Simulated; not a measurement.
**Molecular dynamics of HfH$_{3}$O$_{3}$F (part 1 of 3)**

The run: molecular dynamics of HfH$_{3}$O$_{3}$F. Method and program: UKS PBE-D4/def2-SVP.

It belongs to a series of runs on one base structure; here: dynamics from the highest image of the converged band. Figures and captions count atoms from 1; the log counts them from 0 in places.

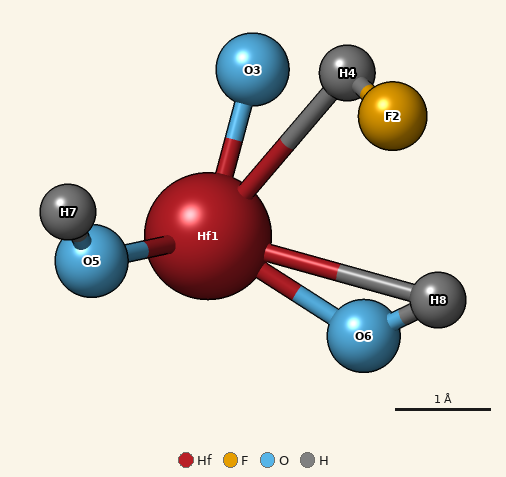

Fig. 1: The structure as given in the input (ball-and-stick view, seen at a tilt; atoms are numbered from 1 in the order of the input). Sticks mark near contacts. Bond lengths as drawn: F–H 0.99 Å, Hf–O 1.82 to 1.96 Å, H–Hf 2.51 to 2.60 Å and H–O 0.97 to 0.98 Å.

The input:
```yaml
crystal:
  periodic: [false, false, false]
  atoms:
    - { symbol: Hf, position_ang: [-0.953341, 0.703408, 0.213166] }
    - { symbol: F, position_ang: [0.941781, -1.414412, -0.61307] }
    - { symbol: O, position_ang: [-0.941347, -0.05495, -1.437831] }
    - { symbol: H, position_ang: [0.225181, -1.023694, -1.176727] }
    - { symbol: O, position_ang: [0.538554, 1.963599, 0.338052] }
    - { symbol: O, position_ang: [-0.811507, -0.734852, 1.532994] }
    - { symbol: H, position_ang: [1.348521, 2.127694, -0.171726] }
    - { symbol: H, position_ang: [-0.347842, -1.566793, 1.315041] }
magnetization:
  spin_polarized: true
basis:
  gaussian: { orbitals: def2-SVP }
hamiltonian:
  xc: pbe
  dispersion: d4
md:
  timestep: 0.5
  n_steps: 200
  ensemble: nve
  temperature: 300.0
  initial_velocities: maxwell_boltzmann
  seed: 7268
```

Launched with:
```bash
dft run input.yaml --threads 4 --pin off --max-ram 5120MiB --backend cpu --events-out ev --progress --plain --runs-dir out
```

Output:
```
Engine: dft, aarch64-unknown-linux-gnu
Functional definition: PBE
  parameter kappa = 0.804
  parameter beta = 0.06672455060314922
  exchange = pbe_x(kappa = kappa, mu = beta*pi^2/3)
  correlation = pbe_c(beta = beta)
1065 factors; their error is unknown
mean field evaluation 1: about -10180.7354 eV, gradient 7.7e1 eV
mean field evaluation 2: about -9853.6638 eV, gradient 2.5e2 eV
mean field evaluation 4: about -10196.4005 eV, gradient 4.2e1 eV
mean field evaluation 8: about -10202.7013 eV, gradient 1.5e0 eV
mean field evaluation 16: about -10202.6384 eV, gradient 2.6e-3 eV
mean field -10202.63839782 eV, -374.9400455234 hartree, gradient 2.5e-5 eV, S^2 0.000000; 0 other end points of the search recorded, 0 dependent functions left out
the calculation of the forces begins
reference -10202.63846250 eV, -374.9400479001 hartree; 24, 24 occupied and 79, 79 virtual orbitals, 1065 factors
md step     0: t =     0.00 fs  T =   300.0 K  F+E_penalty+E_count = -10202.79591652 eV  E_kin = 0.232668 eV  conserved = -10202.56324852 eV  (34 SCF iters)
these checks for a lower state are left out or cut short: starts, cluster_reference, orbital_swaps, neighbouring_geometries, increment
1065 factors; their error is unknown
mean field -10202.62805445 eV, -374.9396654115 hartree, gradient 1.3e-5 eV, S^2 0.000000; 0 other end points of the search recorded, 0 dependent functions left out
the calculation of the forces begins
reference -10202.62811912 eV, -374.9396677878 hartree; 24, 24 occupied and 79, 79 virtual orbitals, 1065 factors
md step     1: t =     0.50 fs  T =   287.2 K  F+E_penalty+E_count = -10202.78553305 eV  E_kin = 0.222716 eV  conserved = -10202.56281682 eV  (35 SCF iters, 3 dispersion substeps)
[... from here on the SCF iterations and repeated set-up lines of each step are left out, up to the last step ...]
md step     2: t =     1.00 fs  T =   255.0 K  F+E_penalty+E_count = -10202.75978697 eV  E_kin = 0.197744 eV  conserved = -10202.56204278 eV  (35 SCF iters, 3 dispersion substeps)
md step     3: t =     1.50 fs  T =   218.1 K  F+E_penalty+E_count = -10202.73041038 eV  E_kin = 0.169130 eV  conserved = -10202.56128030 eV  (35 SCF iters, 3 dispersion substeps)
md step     4: t =     2.00 fs  T =   191.4 K  F+E_penalty+E_count = -10202.70923733 eV  E_kin = 0.148438 eV  conserved = -10202.56079884 eV  (34 SCF iters, 3 dispersion substeps)
md step     5: t =     2.50 fs  T =   184.5 K  F+E_penalty+E_count = -10202.70383752 eV  E_kin = 0.143102 eV  conserved = -10202.56073574 eV  (35 SCF iters, 3 dispersion substeps)
md step     6: t =     3.00 fs  T =   198.8 K  F+E_penalty+E_count = -10202.71524077 eV  E_kin = 0.154157 eV  conserved = -10202.56108396 eV  (35 SCF iters, 3 dispersion substeps)
md step     7: t =     3.50 fs  T =   227.3 K  F+E_penalty+E_count = -10202.73798717 eV  E_kin = 0.176266 eV  conserved = -10202.56172097 eV  (34 SCF iters, 3 dispersion substeps)
md step     8: t =     4.00 fs  T =   257.4 K  F+E_penalty+E_count = -10202.76208420 eV  E_kin = 0.199631 eV  conserved = -10202.56245326 eV  (35 SCF iters, 3 dispersion substeps)
md step     9: t =     4.50 fs  T =   274.9 K  F+E_penalty+E_count = -10202.77621401 eV  E_kin = 0.213185 eV  conserved = -10202.56302896 eV  (35 SCF iters, 3 dispersion substeps)
md step    10: t =     5.00 fs  T =   269.1 K  F+E_penalty+E_count = -10202.77187738 eV  E_kin = 0.208731 eV  conserved = -10202.56314661 eV  (35 SCF iters, 3 dispersion substeps)
md step    11: t =     5.50 fs  T =   239.1 K  F+E_penalty+E_count = -10202.74804875 eV  E_kin = 0.185466 eV  conserved = -10202.56258277 eV  (36 SCF iters, 3 dispersion substeps)
md step    12: t =     6.00 fs  T =   196.9 K  F+E_penalty+E_count = -10202.71418679 eV  E_kin = 0.152706 eV  conserved = -10202.56148063 eV  (36 SCF iters, 3 dispersion substeps)
md step    13: t =     6.50 fs  T =   163.7 K  F+E_penalty+E_count = -10202.68746384 eV  E_kin = 0.126952 eV  conserved = -10202.56051147 eV  (35 SCF iters, 3 dispersion substeps)
md step    14: t =     7.00 fs  T =   157.4 K  F+E_penalty+E_count = -10202.68252958 eV  E_kin = 0.122094 eV  conserved = -10202.56043564 eV  (35 SCF iters, 3 dispersion substeps)
md step    15: t =     7.50 fs  T =   179.4 K  F+E_penalty+E_count = -10202.70049925 eV  E_kin = 0.139170 eV  conserved = -10202.56132912 eV  (36 SCF iters, 3 dispersion substeps)
md step    16: t =     8.00 fs  T =   213.3 K  F+E_penalty+E_count = -10202.72788917 eV  E_kin = 0.165400 eV  conserved = -10202.56248887 eV  (36 SCF iters, 3 dispersion substeps)
md step    17: t =     8.50 fs  T =   236.8 K  F+E_penalty+E_count = -10202.74677638 eV  E_kin = 0.183618 eV  conserved = -10202.56315866 eV  (36 SCF iters, 3 dispersion substeps)
md step    18: t =     9.00 fs  T =   236.1 K  F+E_penalty+E_count = -10202.74617476 eV  E_kin = 0.183081 eV  conserved = -10202.56309388 eV  (36 SCF iters, 3 dispersion substeps)
md step    19: t =     9.50 fs  T =   211.2 K  F+E_penalty+E_count = -10202.72628097 eV  E_kin = 0.163788 eV  conserved = -10202.56249335 eV  (34 SCF iters, 3 dispersion substeps)
md step    20: t =    10.00 fs  T =   173.0 K  F+E_penalty+E_count = -10202.69589549 eV  E_kin = 0.134196 eV  conserved = -10202.56169937 eV  (36 SCF iters, 3 dispersion substeps)
md step    21: t =    10.50 fs  T =   136.9 K  F+E_penalty+E_count = -10202.66720361 eV  E_kin = 0.106183 eV  conserved = -10202.56102028 eV  (35 SCF iters, 3 dispersion substeps)
md step    22: t =    11.00 fs  T =   116.2 K  F+E_penalty+E_count = -10202.65080787 eV  E_kin = 0.090132 eV  conserved = -10202.56067590 eV  (35 SCF iters, 3 dispersion substeps)
md step    23: t =    11.50 fs  T =   117.8 K  F+E_penalty+E_count = -10202.65212146 eV  E_kin = 0.091351 eV  conserved = -10202.56077062 eV  (35 SCF iters, 3 dispersion substeps)
md step    24: t =    12.00 fs  T =   139.7 K  F+E_penalty+E_count = -10202.66965526 eV  E_kin = 0.108381 eV  conserved = -10202.56127441 eV  (35 SCF iters, 3 dispersion substeps)
md step    25: t =    12.50 fs  T =   172.1 K  F+E_penalty+E_count = -10202.69550252 eV  E_kin = 0.133469 eV  conserved = -10202.56203306 eV  (36 SCF iters, 3 dispersion substeps)
md step    26: t =    13.00 fs  T =   200.0 K  F+E_penalty+E_count = -10202.71787724 eV  E_kin = 0.155084 eV  conserved = -10202.56279295 eV  (36 SCF iters, 3 dispersion substeps)
md step    27: t =    13.50 fs  T =   209.0 K  F+E_penalty+E_count = -10202.72528348 eV  E_kin = 0.162060 eV  conserved = -10202.56322385 eV  (36 SCF iters, 3 dispersion substeps)
md step    28: t =    14.00 fs  T =   191.8 K  F+E_penalty+E_count = -10202.71176642 eV  E_kin = 0.148764 eV  conserved = -10202.56300270 eV  (36 SCF iters, 3 dispersion substeps)
md step    29: t =    14.50 fs  T =   154.2 K  F+E_penalty+E_count = -10202.68165827 eV  E_kin = 0.119598 eV  conserved = -10202.56206050 eV  (35 SCF iters, 3 dispersion substeps)
md step    30: t =    15.00 fs  T =   115.0 K  F+E_penalty+E_count = -10202.65002953 eV  E_kin = 0.089157 eV  conserved = -10202.56087223 eV  (36 SCF iters, 3 dispersion substeps)
md step    31: t =    15.50 fs  T =    96.4 K  F+E_penalty+E_count = -10202.63508999 eV  E_kin = 0.074792 eV  conserved = -10202.56029757 eV  (37 SCF iters, 3 dispersion substeps)
md step    32: t =    16.00 fs  T =   109.2 K  F+E_penalty+E_count = -10202.64549642 eV  E_kin = 0.084690 eV  conserved = -10202.56080652 eV  (36 SCF iters, 3 dispersion substeps)
md step    33: t =    16.50 fs  T =   143.9 K  F+E_penalty+E_count = -10202.67360352 eV  E_kin = 0.111639 eV  conserved = -10202.56196416 eV  (36 SCF iters, 3 dispersion substeps)
md step    34: t =    17.00 fs  T =   178.9 K  F+E_penalty+E_count = -10202.70167863 eV  E_kin = 0.138759 eV  conserved = -10202.56291971 eV  (36 SCF iters, 3 dispersion substeps)
md step    35: t =    17.50 fs  T =   195.0 K  F+E_penalty+E_count = -10202.71443336 eV  E_kin = 0.151246 eV  conserved = -10202.56318772 eV  (36 SCF iters, 3 dispersion substeps)
md step    36: t =    18.00 fs  T =   185.6 K  F+E_penalty+E_count = -10202.70677276 eV  E_kin = 0.143951 eV  conserved = -10202.56282137 eV  (36 SCF iters, 3 dispersion substeps)
md step    37: t =    18.50 fs  T =   156.7 K  F+E_penalty+E_count = -10202.68361344 eV  E_kin = 0.121492 eV  conserved = -10202.56212115 eV  (36 SCF iters, 3 dispersion substeps)
md step    38: t =    19.00 fs  T =   121.4 K  F+E_penalty+E_count = -10202.65551817 eV  E_kin = 0.094132 eV  conserved = -10202.56138611 eV  (33 SCF iters, 3 dispersion substeps)
md step    39: t =    19.50 fs  T =    94.2 K  F+E_penalty+E_count = -10202.63392404 eV  E_kin = 0.073076 eV  conserved = -10202.56084767 eV  (36 SCF iters, 3 dispersion substeps)
md step    40: t =    20.00 fs  T =    85.9 K  F+E_penalty+E_count = -10202.62728283 eV  E_kin = 0.066609 eV  conserved = -10202.56067382 eV  (36 SCF iters, 3 dispersion substeps)
md step    41: t =    20.50 fs  T =    99.7 K  F+E_penalty+E_count = -10202.63829556 eV  E_kin = 0.077350 eV  conserved = -10202.56094540 eV  (37 SCF iters, 3 dispersion substeps)
md step    42: t =    21.00 fs  T =   130.3 K  F+E_penalty+E_count = -10202.66266684 eV  E_kin = 0.101057 eV  conserved = -10202.56160981 eV  (36 SCF iters, 3 dispersion substeps)
md step    43: t =    21.50 fs  T =   164.5 K  F+E_penalty+E_count = -10202.69005587 eV  E_kin = 0.127598 eV  conserved = -10202.56245783 eV  (36 SCF iters, 3 dispersion substeps)
md step    44: t =    22.00 fs  T =   186.2 K  F+E_penalty+E_count = -10202.70753234 eV  E_kin = 0.144390 eV  conserved = -10202.56314216 eV  (36 SCF iters, 3 dispersion substeps)
md step    45: t =    22.50 fs  T =   182.9 K  F+E_penalty+E_count = -10202.70512680 eV  E_kin = 0.141865 eV  conserved = -10202.56326197 eV  (35 SCF iters, 3 dispersion substeps)
md step    46: t =    23.00 fs  T =   153.9 K  F+E_penalty+E_count = -10202.68192248 eV  E_kin = 0.119339 eV  conserved = -10202.56258393 eV  (36 SCF iters, 3 dispersion substeps)
md step    47: t =    23.50 fs  T =   113.2 K  F+E_penalty+E_count = -10202.64912991 eV  E_kin = 0.087757 eV  conserved = -10202.56137308 eV  (36 SCF iters, 3 dispersion substeps)
md step    48: t =    24.00 fs  T =    83.9 K  F+E_penalty+E_count = -10202.62551647 eV  E_kin = 0.065074 eV  conserved = -10202.56044201 eV  (36 SCF iters, 3 dispersion substeps)
md step    49: t =    24.50 fs  T =    83.4 K  F+E_penalty+E_count = -10202.62518775 eV  E_kin = 0.064668 eV  conserved = -10202.56051938 eV  (37 SCF iters, 3 dispersion substeps)
md step    50: t =    25.00 fs  T =   110.3 K  F+E_penalty+E_count = -10202.64704161 eV  E_kin = 0.085550 eV  conserved = -10202.56149122 eV  (36 SCF iters, 3 dispersion substeps)
md step    51: t =    25.50 fs  T =   146.7 K  F+E_penalty+E_count = -10202.67633873 eV  E_kin = 0.113780 eV  conserved = -10202.56255860 eV  (35 SCF iters, 3 dispersion substeps)
md step    52: t =    26.00 fs  T =   171.8 K  F+E_penalty+E_count = -10202.69627864 eV  E_kin = 0.133210 eV  conserved = -10202.56306823 eV  (35 SCF iters, 3 dispersion substeps)
md step    53: t =    26.50 fs  T =   174.2 K  F+E_penalty+E_count = -10202.69804315 eV  E_kin = 0.135118 eV  conserved = -10202.56292537 eV  (36 SCF iters, 3 dispersion substeps)
md step    54: t =    27.00 fs  T =   155.4 K  F+E_penalty+E_count = -10202.68289853 eV  E_kin = 0.120516 eV  conserved = -10202.56238220 eV  (36 SCF iters, 3 dispersion substeps)
md step    55: t =    27.50 fs  T =   125.1 K  F+E_penalty+E_count = -10202.65877855 eV  E_kin = 0.097056 eV  conserved = -10202.56172276 eV  (36 SCF iters, 3 dispersion substeps)
md step    56: t =    28.00 fs  T =    96.4 K  F+E_penalty+E_count = -10202.63587821 eV  E_kin = 0.074729 eV  conserved = -10202.56114873 eV  (36 SCF iters, 3 dispersion substeps)
md step    57: t =    28.50 fs  T =    80.5 K  F+E_penalty+E_count = -10202.62324708 eV  E_kin = 0.062440 eV  conserved = -10202.56080731 eV  (34 SCF iters, 3 dispersion substeps)
md step    58: t =    29.00 fs  T =    84.4 K  F+E_penalty+E_count = -10202.62624790 eV  E_kin = 0.065427 eV  conserved = -10202.56082097 eV  (35 SCF iters, 3 dispersion substeps)
md step    59: t =    29.50 fs  T =   107.5 K  F+E_penalty+E_count = -10202.64459048 eV  E_kin = 0.083342 eV  conserved = -10202.56124856 eV  (37 SCF iters, 3 dispersion substeps)
md step    60: t =    30.00 fs  T =   141.2 K  F+E_penalty+E_count = -10202.67154778 eV  E_kin = 0.109543 eV  conserved = -10202.56200487 eV  (35 SCF iters, 3 dispersion substeps)
md step    61: t =    30.50 fs  T =   171.1 K  F+E_penalty+E_count = -10202.69550773 eV  E_kin = 0.132697 eV  conserved = -10202.56281089 eV  (34 SCF iters, 3 dispersion substeps)
md step    62: t =    31.00 fs  T =   182.1 K  F+E_penalty+E_count = -10202.70448932 eV  E_kin = 0.141248 eV  conserved = -10202.56324131 eV  (35 SCF iters, 3 dispersion substeps)
md step    63: t =    31.50 fs  T =   167.3 K  F+E_penalty+E_count = -10202.69269518 eV  E_kin = 0.129771 eV  conserved = -10202.56292399 eV  (35 SCF iters, 3 dispersion substeps)
md step    64: t =    32.00 fs  T =   134.0 K  F+E_penalty+E_count = -10202.66584058 eV  E_kin = 0.103952 eV  conserved = -10202.56188872 eV  (35 SCF iters, 3 dispersion substeps)
md step    65: t =    32.50 fs  T =   102.3 K  F+E_penalty+E_count = -10202.64013909 eV  E_kin = 0.079359 eV  conserved = -10202.56077972 eV  (35 SCF iters, 3 dispersion substeps)
md step    66: t =    33.00 fs  T =    92.8 K  F+E_penalty+E_count = -10202.63241629 eV  E_kin = 0.071965 eV  conserved = -10202.56045144 eV  (35 SCF iters, 3 dispersion substeps)
md step    67: t =    33.50 fs  T =   111.6 K  F+E_penalty+E_count = -10202.64765732 eV  E_kin = 0.086529 eV  conserved = -10202.56112787 eV  (34 SCF iters, 3 dispersion substeps)
md step    68: t =    34.00 fs  T =   146.4 K  F+E_penalty+E_count = -10202.67573750 eV  E_kin = 0.113550 eV  conserved = -10202.56218751 eV  (34 SCF iters, 3 dispersion substeps)
md step    69: t =    34.50 fs  T =   177.2 K  F+E_penalty+E_count = -10202.70028390 eV  E_kin = 0.137411 eV  conserved = -10202.56287339 eV  (35 SCF iters, 3 dispersion substeps)
md step    70: t =    35.00 fs  T =   189.6 K  F+E_penalty+E_count = -10202.70996904 eV  E_kin = 0.147047 eV  conserved = -10202.56292212 eV  (36 SCF iters, 3 dispersion substeps)
md step    71: t =    35.50 fs  T =   181.2 K  F+E_penalty+E_count = -10202.70305273 eV  E_kin = 0.140537 eV  conserved = -10202.56251555 eV  (36 SCF iters, 3 dispersion substeps)
md step    72: t =    36.00 fs  T =   158.9 K  F+E_penalty+E_count = -10202.68517122 eV  E_kin = 0.123227 eV  conserved = -10202.56194405 eV  (36 SCF iters, 3 dispersion substeps)
md step    73: t =    36.50 fs  T =   133.6 K  F+E_penalty+E_count = -10202.66502236 eV  E_kin = 0.103612 eV  conserved = -10202.56141067 eV  (36 SCF iters, 3 dispersion substeps)
md step    74: t =    37.00 fs  T =   116.0 K  F+E_penalty+E_count = -10202.65102460 eV  E_kin = 0.089995 eV  conserved = -10202.56102916 eV  (36 SCF iters, 3 dispersion substeps)
md step    75: t =    37.50 fs  T =   113.9 K  F+E_penalty+E_count = -10202.64925505 eV  E_kin = 0.088365 eV  conserved = -10202.56088973 eV  (36 SCF iters, 3 dispersion substeps)
md step    76: t =    38.00 fs  T =   130.0 K  F+E_penalty+E_count = -10202.66187253 eV  E_kin = 0.100792 eV  conserved = -10202.56108055 eV  (36 SCF iters, 3 dispersion substeps)
md step    77: t =    38.50 fs  T =   160.1 K  F+E_penalty+E_count = -10202.68578744 eV  E_kin = 0.124160 eV  conserved = -10202.56162703 eV  (35 SCF iters, 3 dispersion substeps)
md step    78: t =    39.00 fs  T =   193.5 K  F+E_penalty+E_count = -10202.71248464 eV  E_kin = 0.150093 eV  conserved = -10202.56239137 eV  (34 SCF iters, 3 dispersion substeps)
md step    79: t =    39.50 fs  T =   215.8 K  F+E_penalty+E_count = -10202.73041061 eV  E_kin = 0.167380 eV  conserved = -10202.56303027 eV  (34 SCF iters, 3 dispersion substeps)
md step    80: t =    40.00 fs  T =   215.7 K  F+E_penalty+E_count = -10202.73037428 eV  E_kin = 0.167265 eV  conserved = -10202.56310954 eV  (35 SCF iters, 3 dispersion substeps)
md step    81: t =    40.50 fs  T =   192.9 K  F+E_penalty+E_count = -10202.71198673 eV  E_kin = 0.149571 eV  conserved = -10202.56241613 eV  (35 SCF iters, 3 dispersion substeps)
md step    82: t =    41.00 fs  T =   161.3 K  F+E_penalty+E_count = -10202.68639265 eV  E_kin = 0.125095 eV  conserved = -10202.56129787 eV  (35 SCF iters, 3 dispersion substeps)
md step    83: t =    41.50 fs  T =   141.9 K  F+E_penalty+E_count = -10202.67065023 eV  E_kin = 0.110077 eV  conserved = -10202.56057329 eV  (35 SCF iters, 3 dispersion substeps)
md step    84: t =    42.00 fs  T =   148.1 K  F+E_penalty+E_count = -10202.67565304 eV  E_kin = 0.114845 eV  conserved = -10202.56080771 eV  (36 SCF iters, 3 dispersion substeps)
md step    85: t =    42.50 fs  T =   175.7 K  F+E_penalty+E_count = -10202.69797001 eV  E_kin = 0.136243 eV  conserved = -10202.56172747 eV  (36 SCF iters, 3 dispersion substeps)
md step    86: t =    43.00 fs  T =   207.7 K  F+E_penalty+E_count = -10202.72365601 eV  E_kin = 0.161081 eV  conserved = -10202.56257538 eV  (36 SCF iters, 3 dispersion substeps)
md step    87: t =    43.50 fs  T =   227.4 K  F+E_penalty+E_count = -10202.73924980 eV  E_kin = 0.176381 eV  conserved = -10202.56286911 eV  (36 SCF iters, 3 dispersion substeps)
md step    88: t =    44.00 fs  T =   227.8 K  F+E_penalty+E_count = -10202.73932106 eV  E_kin = 0.176685 eV  conserved = -10202.56263621 eV  (36 SCF iters, 3 dispersion substeps)
md step    89: t =    44.50 fs  T =   212.1 K  F+E_penalty+E_count = -10202.72665111 eV  E_kin = 0.164502 eV  conserved = -10202.56214905 eV  (36 SCF iters, 3 dispersion substeps)
md step    90: t =    45.00 fs  T =   189.2 K  F+E_penalty+E_count = -10202.70840197 eV  E_kin = 0.146754 eV  conserved = -10202.56164782 eV  (36 SCF iters, 3 dispersion substeps)
md step    91: t =    45.50 fs  T =   169.0 K  F+E_penalty+E_count = -10202.69236467 eV  E_kin = 0.131106 eV  conserved = -10202.56125840 eV  (36 SCF iters, 3 dispersion substeps)
md step    92: t =    46.00 fs  T =   159.5 K  F+E_penalty+E_count = -10202.68476217 eV  E_kin = 0.123723 eV  conserved = -10202.56103893 eV  (36 SCF iters, 3 dispersion substeps)
md step    93: t =    46.50 fs  T =   165.1 K  F+E_penalty+E_count = -10202.68910499 eV  E_kin = 0.128060 eV  conserved = -10202.56104470 eV  (36 SCF iters, 3 dispersion substeps)
md step    94: t =    47.00 fs  T =   185.6 K  F+E_penalty+E_count = -10202.70524212 eV  E_kin = 0.143907 eV  conserved = -10202.56133536 eV  (36 SCF iters, 3 dispersion substeps)
md step    95: t =    47.50 fs  T =   214.9 K  F+E_penalty+E_count = -10202.72854380 eV  E_kin = 0.166639 eV  conserved = -10202.56190488 eV  (36 SCF iters, 3 dispersion substeps)
md step    96: t =    48.00 fs  T =   242.0 K  F+E_penalty+E_count = -10202.75024818 eV  E_kin = 0.187667 eV  conserved = -10202.56258131 eV  (36 SCF iters, 3 dispersion substeps)
md step    97: t =    48.50 fs  T =   254.5 K  F+E_penalty+E_count = -10202.76034738 eV  E_kin = 0.197341 eV  conserved = -10202.56300606 eV  (36 SCF iters, 3 dispersion substeps)
md step    98: t =    49.00 fs  T =   245.3 K  F+E_penalty+E_count = -10202.75308506 eV  E_kin = 0.190277 eV  conserved = -10202.56280812 eV  (36 SCF iters, 3 dispersion substeps)
md step    99: t =    49.50 fs  T =   219.6 K  F+E_penalty+E_count = -10202.73225715 eV  E_kin = 0.170299 eV  conserved = -10202.56195793 eV  (35 SCF iters, 3 dispersion substeps)
```

Cost: the PBE-D4/def2-SVP dynamics run behind this (8 atoms in its input) took 11 min (wall time) on 4 threads of Arm Neoverse N1, with a peak memory of 0.2 GiB. The host was shared with other jobs. The program was a development build.
